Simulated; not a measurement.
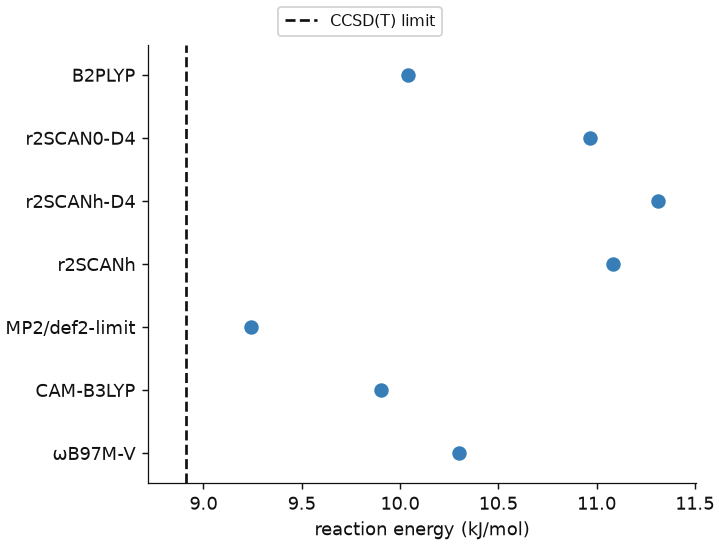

Electronic reaction energy of GaSiNH₆O ([NH2][GaH][O][SiH3]) + GaHOF₂ ([OH][Ga]([F])[F]) → GaSiH₃OF₂ ([F][Ga]([F])[O][SiH3]) + GaNH₄O ([NH2][GaH][OH]) (SMILES in brackets) at several levels (functionals in def2-TZVPP unless a basis is named), isolated molecules at PBE0-D4 triple-zeta geometries, minima by their frequencies, no zero-point or thermal terms. The line is frozen-core CCSD(T) at the basis limit (MP2 extrapolated from triple and quadruple zeta, plus CCSD(T) less MP2 in a smaller set). B2PLYP holds a correlation term that converges slowly with the basis, so part of the distance to the limit is basis error. No dispersion term is added to B2PLYP, r2SCANh and CAM-B3LYP.

> What range do the values span, the line included?

From 8.9 kJ/mol (CCSD(T) limit) to 11.3 kJ/mol (r2SCANh-D4).

> Give the values.

```csv
level,kJ/mol,less CCSD(T) limit
B2PLYP,10.0,1.1
r2SCAN0-D4,11.0,2.1
r2SCANh-D4,11.3,2.4
r2SCANh,11.1,2.2
MP2/def2-limit,9.2,0.3
CAM-B3LYP,9.9,1.0
ωB97M-V,10.3,1.4
CCSD(T) limit,8.9,0.0
```

Note: no scalar relativity up to krypton; outer-core shells are correlated without core-valence functions, which makes the correlated values less sure; one conformer of each flexible molecule.
